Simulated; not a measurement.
**Es: atomic calculation**

- system: atomic einsteinium (Es) in the configuration [Rn] 5f11.5 7s1.5 (open shells shared over both j by 2j + 1).
- method: Dirac Kohn-Sham, LDA (Slater exchange, Perdew-Wang correlation), spin-unpolarised, spherical densities, point nucleus (the in-house radial solver)

### Input file
```
Z 99
configuration [Rn] 5f11.5 7s1.5
relativity Dirac
functional lda,pw
spin unpolarised
j_filling average
nucleus point
c 137.035999084
```

Energies in input and log are in hartree, lengths in bohr.

Hardware: 1 CPU thread, shared host.

### The program's output
```
1s1/2   1   2.0000       -5103.33951480
2s1/2   1   2.0000        -980.57560607
2p1/2   1   2.0000        -947.41069320
2p3/2   1   4.0000        -743.38079967
3s1/2   1   2.0000        -253.03202267
3p1/2   1   2.0000        -238.02121109
3p3/2   1   4.0000        -190.10462701
3d3/2   1   4.0000        -167.15674782
3d5/2   1   6.0000        -157.88889216
4s1/2   1   2.0000         -66.99136698
4p1/2   1   2.0000         -60.10404702
4p3/2   1   4.0000         -47.14644823
4d3/2   1   4.0000         -36.44885997
4d5/2   1   6.0000         -34.13966785
4f5/2   1   6.0000         -20.02858492
4f7/2   1   8.0000         -19.39121992
5s1/2   1   2.0000         -15.24746480
5p1/2   1   2.0000         -12.42855936
5p3/2   1   4.0000          -9.08270454
5d3/2   1   4.0000          -5.00819921
5d5/2   1   6.0000          -4.51393618
5f5/2   1   4.9286          -0.12137722
5f7/2   1   6.5714          -0.05777689
6s1/2   1   2.0000          -2.05680802
6p1/2   1   2.0000          -1.23350675
6p3/2   1   4.0000          -0.73649385
7s1/2   1   1.5000          -0.13773385
Etot -33990.40379072668
Ekin 43729.39641583858
Encl -89738.66427994217
Eh 12552.866193489972
Exc -534.0021201130692
err 1.0488434958188001e-08
it 24
```

### Orbitals

```
orbital  occupation  energy (eV)  ⟨r⟩ (bohr)  outer maximum (bohr)
     1s           2    −138868.9     0.01217               0.00704
     2s           2     −26682.8     0.05023                0.0432
  2p1/2           2     −25780.4     0.04025                0.0301
  2p3/2           4     −20228.4     0.05149                0.0400
     3s           2      −6885.4      0.1314                 0.123
  3p1/2           2      −6476.9      0.1229                 0.113
  3p3/2           4      −5173.0      0.1430                 0.132
  3d3/2           4      −4548.6      0.1227                 0.101
  3d5/2           6      −4296.4      0.1285                 0.106
     4s           2      −1822.9      0.2837                 0.272
  4p1/2           2      −1635.5      0.2809                 0.267
  4p3/2           4      −1282.9      0.3196                 0.304
  4d3/2           4     −991.824      0.3134                 0.291
  4d5/2           6     −928.988      0.3245                 0.301
  4f5/2           6     −545.006      0.3077                 0.251
  4f7/2           8     −527.662      0.3130                 0.256
     5s           2     −414.905      0.5776                 0.553
  5p1/2           2     −338.198      0.5958                 0.565
  5p3/2           4     −247.153      0.6776                 0.640
  5d3/2           4     −136.280      0.7430                 0.678
  5d5/2           6     −122.830      0.7713                 0.702
     6s           2      −55.969       1.283                  1.17
  6p1/2           2      −33.565       1.440                  1.27
  6p3/2           4      −20.041       1.743                  1.49
     7s         1.5       −3.748       3.989                  3.29
  5f5/2       4.929       −3.303       1.172                 0.843
  5f7/2       6.571       −1.572       1.243                 0.861
```

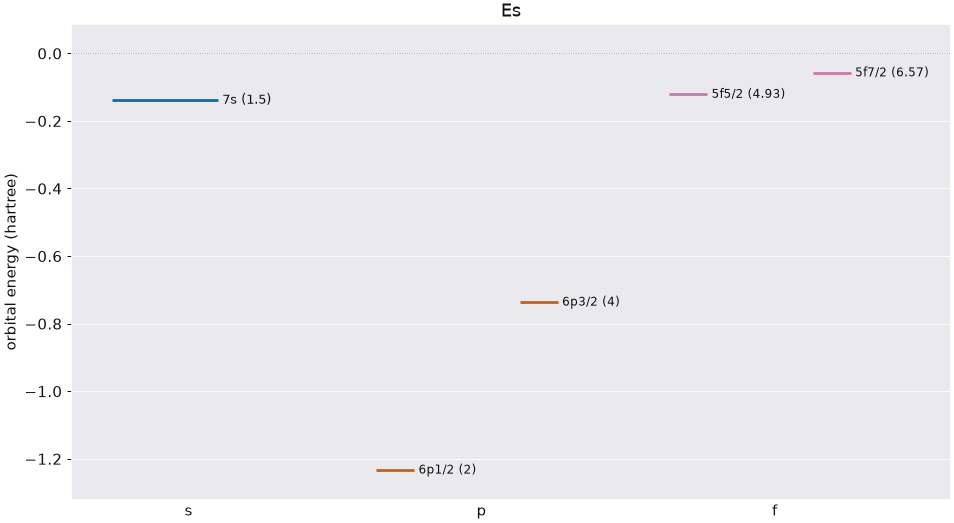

Fig. 1: The outer levels are drawn by angular momentum (occupations in brackets, the lower j at the left of each column). The highest occupied level is 5f7/2 at −0.0578 hartree. From the top down the occupied levels run 5f7/2 (−0.0578 hartree), 5f5/2 (−0.121 hartree), 7s (−0.138 hartree), 6p3/2 (−0.736 hartree), 6p1/2 (−1.23 hartree). Spin-orbit splittings: 5f 0.0636 hartree, 6p 0.497 hartree.

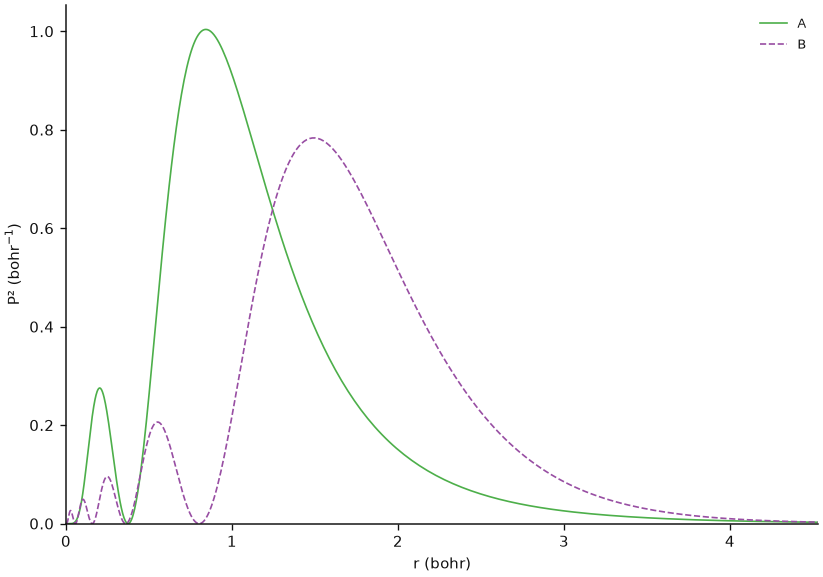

Fig. 2: The radial probability densities P² (large components) of 5f5/2 and 6p3/2. A is 5f5/2; B is 6p3/2. 5f5/2: outer maximum at 0.843 bohr, ⟨r⟩ = 1.17 bohr, 1 node, eigenvalue −3.30 eV; 6p3/2: outer maximum at 1.49 bohr, ⟨r⟩ = 1.74 bohr, 4 nodes, eigenvalue −20.0 eV. The innermost lobes are too small to be seen at this scale.

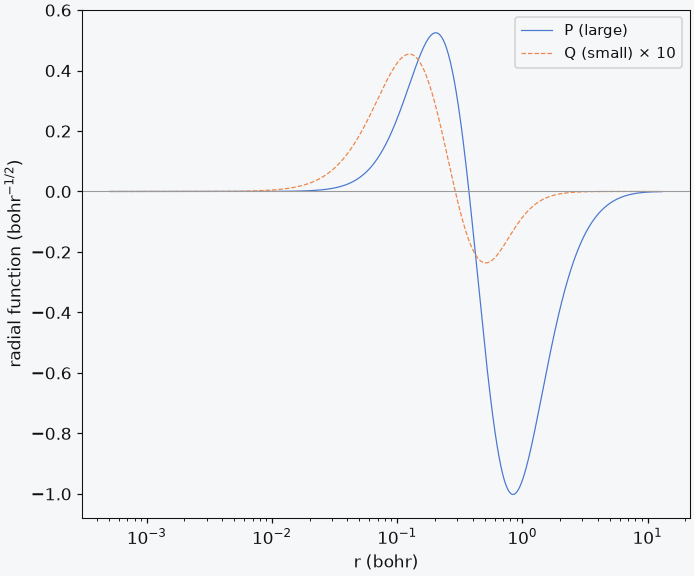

Fig. 3: The large and small radial components of the 5f5/2 spinor. The spinor has κ = 3: the large component has l = 3 and 1 radial node (r = 0.374 bohr), the small one has l = 2. The small component carries 0.048 % of the norm; ⟨r⟩ = 1.17 bohr and the eigenvalue is −3.30 eV.

### Key numbers

| quantity | value |
| --- | --- |
| outcome | converged |
| total energy | −33990.4038 hartree |
| kinetic energy | 43729.3964 hartree |
| electron–nucleus energy | −89738.6643 hartree |
| Hartree energy | 12552.8662 hartree |
| exchange–correlation energy | −534.002120 hartree |
| radius at density 0.001 e/bohr³ | 4.90 bohr |
| SCF iterations | 24 |

The run behind this took 0.33 s of wall time on one thread (processor not recorded).
